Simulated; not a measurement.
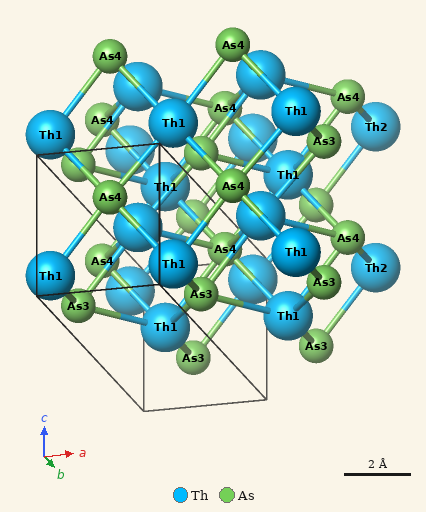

Crystalline ThAs (built on the CrB type), before the relaxation. The picture is a ball-and-stick view of the conventional cell (2 times the calculation's cell), repeated 2 × 1 × 2 with one cell outlined, seen from a free direction. Lengths and directions refer to the drawn axes.

Case: volume × 0.980.

Theory: DFT PBE, scalar-relativistic, plane waves, PAW.

Input
```yaml
crystal:
  lattice:
    - [1.9555457642, -5.7395401761, 0.0]
    - [1.9555457642, 5.7395401761, 0.0]
    - [0.0, 0.0, 4.541301305]
  atoms:
    - { symbol: Th, position: [0.8720746904, 0.1279253096, 0.25] }
    - { symbol: Th, position: [0.1279253096, 0.8720746904, 0.75] }
    - { symbol: As, position: [0.6108547977, 0.3891452023, 0.25] }
    - { symbol: As, position: [0.3891452023, 0.6108547977, 0.75] }
basis:
  ecutwfc: 420
  ecutrho_ratio: 4
kpoints:
  mp_grid: { grid: [10, 10, 8] }
hamiltonian:
  xc: pbe
scf:
  occupations: { method: gaussian, width: 0.05 }
output:
  forces: true
  stress: true
  eigenvalues: true
relax:
  f_tol: 0.01
  max_steps: 40
  cell: { stress_tol: 0.1, fix: [volume] }
```

> Predict the outcome.

The largest moves relative to the cell, 0.011 Å, are those of As3 and As4. As4 goes along −b. By element the largest moves are As 0.011 Å, Th 0.004 Å. The drawn cell changes at constant volume: a 3.911 → 3.905 Å (−0.1 %), b 11.479 → 11.422 Å (−0.5 %), c 4.541 → 4.571 Å (+0.6 %). Among the contacts that change: Th1–As3 3.367 → 3.342 Å, Th1–As4 3.003 → 3.013 Å. The space group stays Cmcm (No. 63). Over 4 accepted moves (5 points after the start) the energy falls by 1.5 meV per cell of the calculation. The largest force component goes from 0.036 to 0.00061 eV/Å. Pressure: 1.97 GPa at the start and 1.70 GPa at the end. At 1 point the geometry stayed and the basis and grid were re-selected for the new cell (energy shift of less than 0.05 meV per cell of the calculation at most each time).

Final geometry:

```xyz
4
Lattice="1.9527 -5.7110 0.0000 1.9527 5.7110 0.0000 0.0000 0.0000 4.5707" Properties=species:S:1:pos:R:3 pbc="T T T"
Th    1.9527   -4.2540    1.1427
Th    1.9527    4.2540    3.4280
As    1.9527   -1.2555    1.1427
As    1.9527    1.2555    3.4280
```

The PBE fixed-volume relaxation behind this (4 atoms in its input) took 96 s on 2 threads (processor not recorded). The program was a development build.
